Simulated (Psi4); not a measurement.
**C2H6Be (BeMe2): levels of theory compared**

Aim: a comparison of 5 runs (HF/STO-3G, B3LYP/6-31G*, PBE0/def2-SVPD, B3LYP/6-311+G**, MP2/def2-SVP) of C2H6Be (BeMe2). 

Program for the calculation: Psi4 1.11.

1 further run of the same task is left out (set aside as unsound or not needed).

## Step 1: The molecule

The species is C2H6Be (9 atoms), meant as a singlet with charge 0. SMILES: `[CH3][Be][CH3]`. Geometry: a GFN2-xTB relaxation, a rough one for these elements and not checked as a minimum.

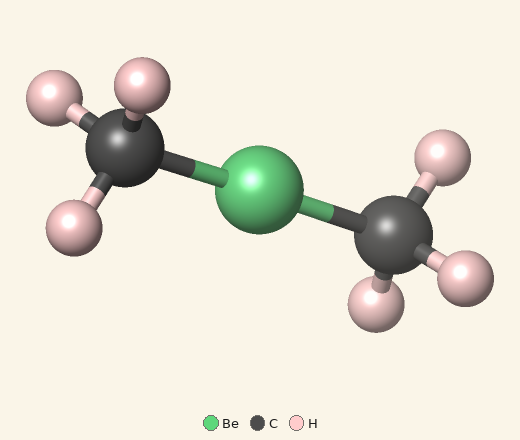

Viewed from a chosen angle; beryllium green, carbon dark grey, hydrogen pink.

## Step 2: Energy and gradient at HF/STO-3G (run 1)

Input file c2h6be.in:

```
memory 1600 mb

molecule geom {
  0 1
  Be
  C 1 R2
  H 2 R3 1 A3
  H 2 R4 3 A4 1 D4
  H 2 R5 3 A5 4 D5
  C 1 R6 5 A6 2 D6
  H 6 R7 1 A7 5 D7
  H 6 R8 7 A8 1 D8
  H 6 R9 7 A9 8 D9

  R2 = 1.724858
  R3 = 1.089985
  A3 = 114.36356
  R4 = 1.090596
  A4 = 104.48539
  D4 = 125.58443
  R5 = 1.090543
  A5 = 104.53563
  D5 = 109.48433
  R6 = 1.726035
  A6 = 154.06563
  D6 = 179.56091
  R7 = 1.090566
  A7 = 113.92799
  D7 = 55.60645
  R8 = 1.090609
  A8 = 104.51289
  D8 = 124.85788
  R9 = 1.090529
  A9 = 104.51472
  D9 = 109.52977
  symmetry c1
  no_reorient
  no_com
}

set {
  basis STO-3G
  puream true
  e_convergence 1e-09
  d_convergence 1e-08
  scf_type pk
}

e, wfn = gradient("hf", return_wfn=True)
oeprop(wfn, "WIBERG_LOWDIN_INDICES", "LOWDIN_CHARGES", "QUADRUPOLE")
```

On the command line:

```console
$ psi4 -i c2h6be.in -o c2h6be.out -n 1
```

c2h6be.out:

```text
[...]
  Running in c1 symmetry.
[...]
  Nuclear repulsion =   50.655532742557163
[...]
  Multiplicity = 1
[...]
  Nalpha       = 11
  Nbeta        = 11
[...]
    Number of basis functions: 21
[...]
   @RHF iter   1:   -92.73219004833589   -2.68152e+00   4.70891e-03 ADIIS/DIIS
[...]
   @RHF iter   8:   -92.74157561059290   -2.13163e-13   3.97856e-09 DIIS
[...]
  @RHF Final Energy:   -92.74157561059290
   => Energetics <=
    Nuclear Repulsion Energy =             50.6555327425571633
    One-Electron Energy =                -224.9613735905253122
    Two-Electron Energy =                  81.5642652373752384
    Total Energy =                        -92.7415756105929034
[...]
  -Total Gradient:
     Atom            X                  Y                   Z
    ------   -----------------  -----------------  -----------------
       1       -0.000439914355    -0.000311093498     0.000403988633
       2        0.000120030419    -0.000563273256    -0.010949232803
       3       -0.000058941229    -0.000076533686     0.008247430742
       4       -0.000445501401     0.000307808624     0.008414049753
       5        0.000476098981     0.000387301898     0.008037437811
       6       -0.000120904285    -0.000192029434     0.010665303663
       7        0.000674965114    -0.000130606303    -0.008197420755
       8        0.000082525307     0.000743132235    -0.008148092290
       9       -0.000288358552    -0.000164706580    -0.008473464755
[...]
 Multipole Moments:
 ------------------------------------------------------------------------------------
     Multipole            Electronic (a.u.)      Nuclear  (a.u.)        Total (a.u.)
 ------------------------------------------------------------------------------------
 L = 1.  Multiply by 2.5417464519 to convert [e a0] to [Debye]
 Dipole X            :         -0.0612675            0.0549905           -0.0062771
 Dipole Y            :         -0.0524372            0.0477977           -0.0046395
 Dipole Z            :          0.0008086           -0.0001105            0.0006981
 Magnitude           :                                                    0.0078367
 L = 2.  Multiply by 1.3450342976 to convert [e a0^2] to [Debye ang]
 Quadrupole XX       :        -24.1553734           10.6346871          -13.5206863
 Quadrupole XY       :         -0.0132845            0.0137505            0.0004660
[...]
```

It took 3 s on 1 thread of Intel Xeon Platinum 8259CL at 2.50GHz (Skylake/Cascade Lake), shared host; peak memory 0.18 GiB.

## Step 3: Energy and forces at B3LYP/6-31G(d) (spherical functions) (run 2)

Input file c2h6be.inp:

```
memory 1600 mb

molecule {
  0 1
  Be
  C 1 1.724858
  H 2 1.089985 1 114.36356
  H 2 1.090596 3 104.48539 1 125.58443
  H 2 1.090543 3 104.53563 4 109.48433
  C 1 1.726035 5 154.06563 2 179.56091
  H 6 1.090566 1 113.92799 5 55.60645
  H 6 1.090609 7 104.51289 1 124.85788
  H 6 1.090529 7 104.51472 8 109.52977
  units angstrom
  symmetry c1
  no_reorient
  no_com
}

set puream true
set e_convergence 1e-09
set d_convergence 1e-08
set scf_type pk
set dft_radial_points 99
set dft_spherical_points 590

e_tot, wfn = gradient("b3lyp/6-31G*", return_wfn=True)
oeprop(wfn, "LOWDIN_CHARGES", "WIBERG_LOWDIN_INDICES", "DIPOLE", title="B3LYP")
```

On the command line:

```console
$ psi4 -i c2h6be.inp -o c2h6be.out -n 1
```

c2h6be.out:

```text
[...]
  Running in c1 symmetry.
[...]
  Nuclear repulsion =   50.655532742557163
[...]
  Multiplicity = 1
[...]
  Nalpha       = 11
  Nbeta        = 11
[...]
    Number of basis functions: 54
[...]
   @RKS iter   1:   -94.11754832737631   -3.43663e-01   1.73653e-02 ADIIS/DIIS
[...]
   @RKS iter  10:   -94.57935529396687   -2.27374e-13   2.19057e-09 DIIS
[...]
    Orbital Energies [Eh]
    ---------------------
    Doubly Occupied:
       1A    -10.130486     2A    -10.130403     3A     -3.994534
       4A     -0.663488     5A     -0.661815     6A     -0.376337
       7A     -0.376257     8A     -0.369757     9A     -0.369672
      10A     -0.311548    11A     -0.279545
[...]
  @RKS Final Energy:   -94.57935529396687
   => Energetics <=
    Nuclear Repulsion Energy =             50.6555327425571633
    One-Electron Energy =                -225.8155843535073473
    Two-Electron Energy =                  93.5351230403744580
    DFT Exchange-Correlation Energy =     -12.9544267233911548
    Empirical Dispersion Energy =           0.0000000000000000
    VV10 Nonlocal Energy =                  0.0000000000000000
    Total Energy =                        -94.5793552939668700
[...]
  -Total Gradient:
     Atom            X                  Y                   Z
    ------   -----------------  -----------------  -----------------
       1       -0.000526976297    -0.000405706155     0.000302667620
       2        0.000281098721    -0.000212995847     0.009442543525
       3       -0.000040050007     0.008051714079     0.001146028235
       4        0.006695353965    -0.003885855073     0.001306958626
       5       -0.006787888478    -0.003840324025     0.001178474419
       6        0.000364610940     0.000253268245    -0.009624669475
       7       -0.006975393203     0.003331832335    -0.001302822456
       8        0.000624778066    -0.007687589901    -0.001313917603
       9        0.006364451223     0.004395280831    -0.001135495177
[...]
 Multipole Moments:
 ------------------------------------------------------------------------------------
     Multipole            Electronic (a.u.)      Nuclear  (a.u.)        Total (a.u.)
 ------------------------------------------------------------------------------------
 L = 1.  Multiply by 2.5417464519 to convert [e a0] to [Debye]
 Dipole X            :         -0.0603830            0.0549905           -0.0053925
 Dipole Y            :         -0.0518322            0.0477977           -0.0040345
 Dipole Z            :          0.0012439           -0.0001105            0.0011334
 Magnitude           :                                                    0.0068294
[...]
```

Wall time 21 s (1 thread of Intel Xeon Platinum 8259CL at 2.50GHz (Skylake/Cascade Lake), shared host); peak memory 0.92 GiB.

Runs 3 to 4 aren't shown in full; the table further down has their settings and results.

## Step 4: The energy at MP2/def2-SVP (density fitting for correlation, C-PCM n-heptane) (run 5)

Input file c2h6be.xyz:

```xyz
9
C2H6Be
Be     0.008510     0.018740     0.000650
C     -0.002660    -0.011300     1.725210
H     -0.430930     0.877970     2.187650
H      0.985420    -0.104880     2.177250
H     -0.573860    -0.840100     2.144860
C      0.004860     0.017210    -1.725380
H     -0.992910     0.014990    -2.165590
H      0.500080    -0.848640    -2.166390
H      0.501490     0.876000    -2.178250
```

Input file run.py:

```python
import psi4

psi4.set_memory(1600000000)
psi4.set_num_threads(1)
psi4.core.set_output_file('output.dat', False)

with open('c2h6be.xyz') as f:
    atoms = ''.join(f.readlines()[2:])
geom = psi4.geometry('0 1\n' + atoms + 'symmetry c1')

psi4.set_options({
    'reference': 'rhf',
    'scf_type': 'pk',
    'freeze_core': True,
    'mp2_type': 'df',
    'pcm': True,
})
psi4.pcm_helper("""
  Units = Angstrom
  Medium {
    SolverType = CPCM
    Solvent = C7H16
  }
  Cavity {
    Type = GePol
    RadiiSet = UFF
    Scaling = False
    Area = 0.5
    Mode = Implicit
  }
""")

e_tot, wfn = psi4.energy("mp2/def2-SVP", molecule=geom, return_wfn=True)
print(f'total energy {e_tot:.8f} hartree = {e_tot * 27.211386:.5f} eV')
```

On the command line:

```console
$ python run.py
```

output.dat:

```text
[...]
  Running in c1 symmetry.
[...]
  Nuclear repulsion =   50.655536171900344
[...]
  Multiplicity = 1
[...]
  Nalpha       = 11
  Nbeta        = 11
[...]
    Number of basis functions: 67
[...]
   @RHF iter   1:   -93.64525805450627   -8.51987e-01   7.72556e-03 DIIS/ADIIS
[...]
   @RHF iter  10:   -93.80322033858171   -1.67688e-12   2.42012e-09 DIIS
[...]
    Orbital Energies [Eh]
    ---------------------
    Doubly Occupied:
       1A    -11.175934     2A    -11.175805     3A     -4.644787
       4A     -0.893515     5A     -0.892564     6A     -0.520568
       7A     -0.520449     8A     -0.513444     9A     -0.513317
      10A     -0.441142    11A     -0.414024
[...]
  @RHF Final Energy:   -93.80322033858171
   => Energetics <=
    Nuclear Repulsion Energy =             50.6555361719003443
    One-Electron Energy =                -225.2698658292347602
    Two-Electron Energy =                  80.8196011567036834
    PCM Polarization Energy =              -0.0084918379509762
    Total Energy =                        -93.8032203385817098
[...]
 Multipole Moments:
 ------------------------------------------------------------------------------------
     Multipole            Electronic (a.u.)      Nuclear  (a.u.)        Total (a.u.)
 ------------------------------------------------------------------------------------
 L = 1.  Multiply by 2.5417464519 to convert [e a0] to [Debye]
 Dipole X            :          0.0356600           -0.0292109            0.0064490
 Dipole Y            :          0.0798260           -0.0667324            0.0130935
 Dipole Z            :          0.0030038           -0.0014620            0.0015418
 Magnitude           :                                                    0.0146768
[...]
```

The script printed:

```text
total energy -94.12917982 hartree = -2561.38545 eV
```

Wall time 6.9 s (1 thread of Intel Xeon Platinum 8259CL at 2.50GHz (Skylake/Cascade Lake), shared host); peak memory 0.23 GiB.

## Step 5: Overview of the runs

```csv
run,level,integration grid,task,energy (Eh),dipole moment (D),HOMO energy (eV),LUMO energy (eV),wall time
1,HF/STO-3G,–,gradient,-92.741576,0.02,-10.13,6.93,3 s
2,B3LYP/6-31G* (spherical functions),99 radial × 590 angular,gradient,-94.579355,0.02,-7.61,0.50,21 s
3,PBE0/def2-SVPD,99 radial × 590 angular,energy,-94.371921,0.02,-8.23,0.18,36 s
4,B3LYP/6-311+G**,99 radial × 590 angular,gradient,-94.616046,0.03,-7.93,-0.43,51 s
5,"MP2/def2-SVP (density fitting for correlation, C-PCM n-heptane)",–,energy,-94.129180,–,-11.27,2.97,6.9 s
```

## Step 6: Results

| quantity | value |
| --- | --- |
| run 5: total energy | -94.12918 Eh |
| run 5: HOMO energy (Hartree–Fock orbitals) | -11.27 eV |
| run 5: LUMO energy (Hartree–Fock orbitals) | 2.97 eV |
| run 5: HOMO–LUMO gap (Hartree–Fock orbitals) | 14.24 eV |
| run 5: correlation energy (3 core orbitals frozen) | -326.0 mEh |
| run 5: solvent term in the energy | -22.3 kJ/mol |

Over runs 1, 2, 3, 4 the HOMO–LUMO gap runs from 7.50 eV (B3LYP/6-311+G**) to 17.06 eV (HF/STO-3G). The two ends differ in method and basis. Totals of different functionals can't be ranked against each other. In run 1 the basis is minimal, so the values are rough. All runs together took 2 min, the longest 51 s.
